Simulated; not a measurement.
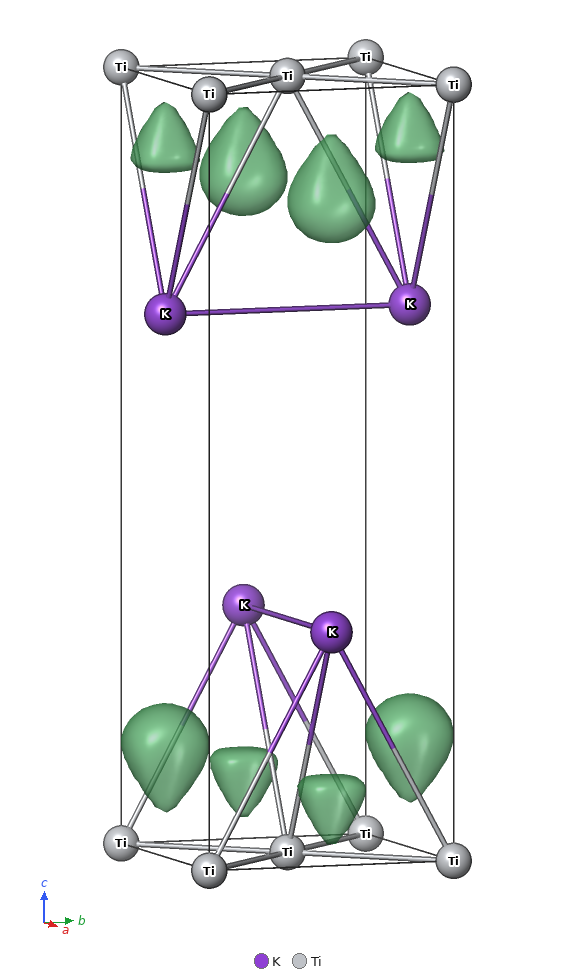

KTi. Isosurface of the electron localisation function at 0.65 (green), seen slightly off an axis. Core shells and regions of very low density are left out. Sticks mark near contacts.

Space group P4/nmm; started from the litharge_129 prototype, which need not be the ambient phase; computed without spin polarisation.

The calculation used an electronic-structure code, DFT PBE, scalar-relativistic, plane waves, PAW.

**Where are the electrons localised?**

At this value the surface marks out four pockets between the atoms, centred on no nucleus (multi-centre or interstitial), counted in one cell of 4 atoms. Any copies at cell faces, edges or corners count once.

Values along some short contacts:
Ti–Ti (2.59 Å): the ELF is about 0.20 at the midpoint; no shared electron pair shows on this line. K–K (3.67 Å): the ELF is about 0 at the midpoint: no localised pair shows between them.

The PBE cell relaxation behind this (4 atoms in its input) took 81 s of wall time on one thread of Arm Neoverse V1, with a peak memory of 0.55 GiB. The host was shared, and the program was a development build.
